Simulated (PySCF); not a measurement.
## Excited-state calculation, with input and output: CH$_{9}$FGeSi$_{2}$

System: CH$_{9}$FGeSi$_{2}$.
Method: TDDFT B3LYP/def2-SVPD, vertical, gas phase, core orbitals frozen in the response (PySCF 2.14.0).

The geometry comes from this level: GFN2-xTB, normal-mode sample at 600 K. It belongs to a series of runs on one base structure; here: normal-mode sample 3 at 600 K.

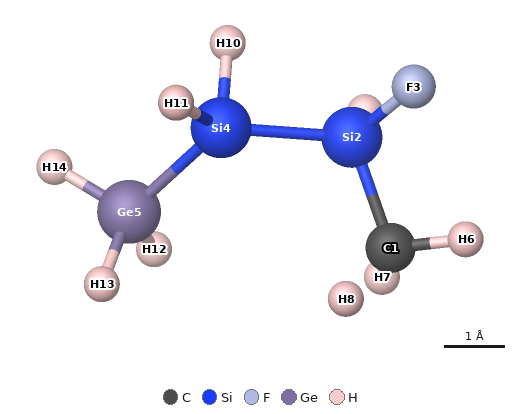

Figure 1. The structure (ball-and-stick view, seen at a tilt; atoms are numbered from 1 in the order of the input). Sticks mark near contacts. Bond lengths as drawn: C–H 1.29 to 1.31 Å, C–Si 1.95 Å, F–Si 1.58 Å, Ge–H 1.44 to 1.60 Å, Ge–Si 2.35 Å, H–Si 1.58 to 1.67 Å and Si–Si 2.26 Å.

## Input
```
{"job": {"kind": "uv", "xc": "B3LYP", "basis": "def2-SVPD", "nstates": 5, "ntriplets": 2}, "charge": 0, "multiplicity": 1}
C     -2.038144     0.833045    -0.514338
Si    -1.224159    -0.942070    -0.441530
F     -2.359846    -1.948793    -0.017557
Si     0.697273    -0.971446     0.742240
Ge     2.326677     0.654509     0.264635
H     -3.319003     0.551273    -0.556638
H     -1.599912     1.439837    -1.568558
H     -1.654419     1.664468     0.508304
H     -0.938407    -1.231875    -1.970367
H      0.964066    -2.311752    -0.076108
H      1.029143    -1.459417     2.306890
H      2.229756     1.356808    -0.989004
H      2.343413     1.798084     1.389881
H      3.753939     0.068658     0.073009
```

The first line tells a small driver script what to run in PySCF; the rest is the geometry in Å.

Run on 1 CPU thread, shared host.

Command:
```bash
OMP_NUM_THREADS=1 python <driver script> task.json out
```

## The program's output
```
coarse grid: 52968 points
cycle   1  E = -2798.7870269051  dE = -7.996e-01  |g| = 6.496e-01  |ddm| = 3.955e+00
cycle   2  E = -2798.6874220811  dE =  9.960e-02  |g| = 1.010e+00  |ddm| = 1.402e+00
cycle   3  E = -2798.8518380936  dE = -1.644e-01  |g| = 1.151e-01  |ddm| = 8.705e-01
cycle   4  E = -2798.8536819028  dE = -1.844e-03  |g| = 2.666e-02  |ddm| = 1.218e-01
cycle   5  E = -2798.8537678406  dE = -8.594e-05  |g| = 9.946e-03  |ddm| = 3.256e-02
cycle   6  E = -2798.8537969239  dE = -2.908e-05  |g| = 2.391e-03  |ddm| = 1.351e-02
cycle   7  E = -2798.8537983598  dE = -1.436e-06  |g| = 4.438e-04  |ddm| = 3.222e-03
final grid: 108056 points
cycle   8  E = -2798.8538109206  dE = -1.070e-07  |g| = 5.679e-04  |ddm| = 5.358e-03
cycle   9  E = -2798.8538108801  dE =  4.057e-08  |g| = 7.415e-04  |ddm| = 1.897e-03
cycle  10  E = -2798.8538110090  dE = -1.289e-07  |g| = 7.012e-05  |ddm| = 9.288e-04
cycle  11  E = -2798.8538110105  dE = -1.470e-09  |g| = 1.625e-05  |ddm| = 1.039e-04
cycle  12  E = -2798.8538110105  dE = -5.457e-11  |g| = 4.055e-06  |ddm| = 1.949e-05
```

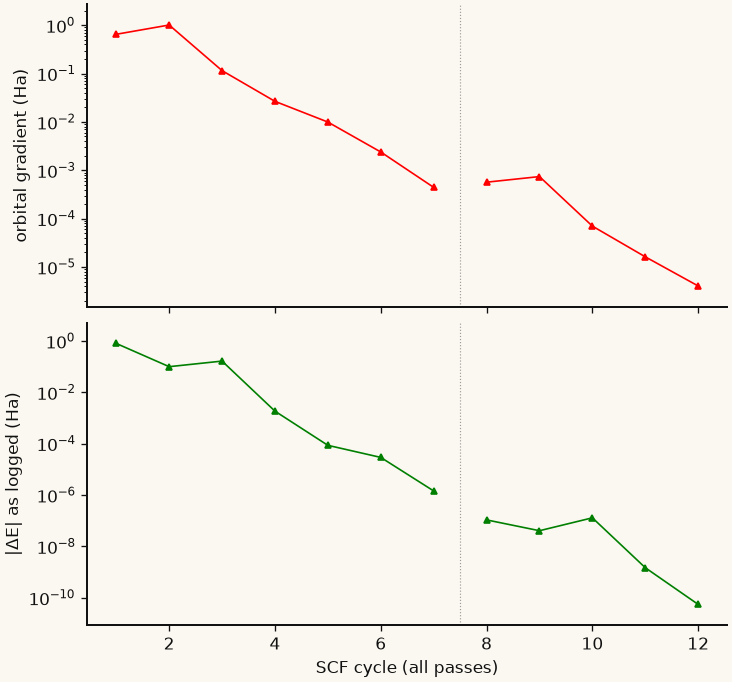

Figure 2. Convergence of the self-consistent field: orbital gradient and size of the energy change against the SCF cycle. The dotted line marks the change from a coarse to the final integration grid. The first 7 cycles use a coarse grid, the final grid takes over at cycle 8, and the field converges after 12 cycles in all.

```
converged SCF energy = -2798.8538110105

Static polarisability (au): isotropic 116.051, principal 100.689 111.430 136.034

Singlet excitations
state   eV       nm        f      main configurations
  1   5.1151    242.4   0.00303   H->L 0.96
  2   5.6794    218.3   0.03015   H->L+1 0.88
  3   6.0148    206.1   0.00585   H-1->L 0.92
  4   6.3029    196.7   0.01207   H-1->L+1 0.53, H-2->L 0.41
  5   6.4910    191.0   0.12699   H->L+2 0.72, H-2->L 0.11, H-1->L+1 0.11

Triplet excitations (Tamm-Dancoff, eV): 4.5714 4.9969
```

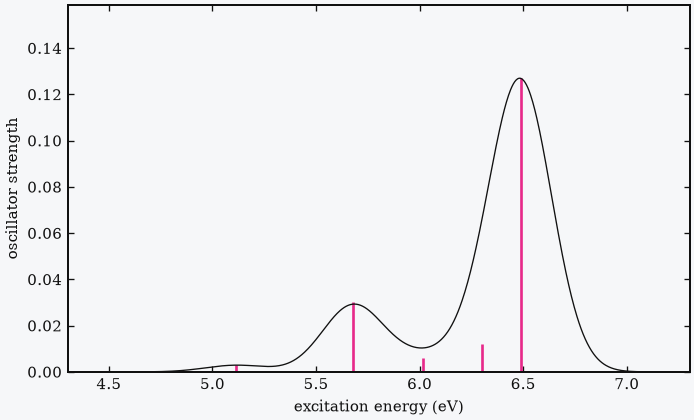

Figure 3. Computed excitations as sticks (degenerate states added up, dark ones marked on the axis), with a Gaussian envelope of 0.35 eV full width at half maximum, scaled to the tallest. Of the 5 states the lowest lies at 5.12 eV (f = 0.003); the strongest line is at 6.49 eV, or 191 nm (f = 0.127).

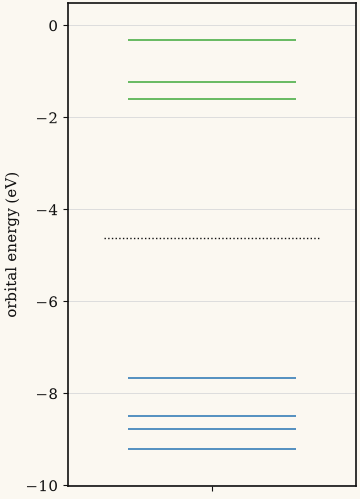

Figure 4. Orbital energies near the frontier; the dotted line parts filled from empty levels, and levels within 0.02 eV of each other stand side by side. Highest filled −7.67 eV, lowest empty −1.59 eV, 6.08 eV apart.

## Summary

| quantity | value |
| --- | --- |
| outcome | converged |
| total energy | −2798.853811 hartree |
| HOMO | −7.67 eV |
| LUMO | −1.59 eV |
| dipole moment | 1.24 D |
| mean polarisability | 116.05 a.u. |
| lowest singlet excitation | 5.12 eV |
| wall time | 53 s |
| peak memory | 0.77 GiB |

Spin–orbit coupling is left out, which matters for the heavy atoms.

Hardware used: one thread of Arm Neoverse N1. The machine was shared with other jobs.
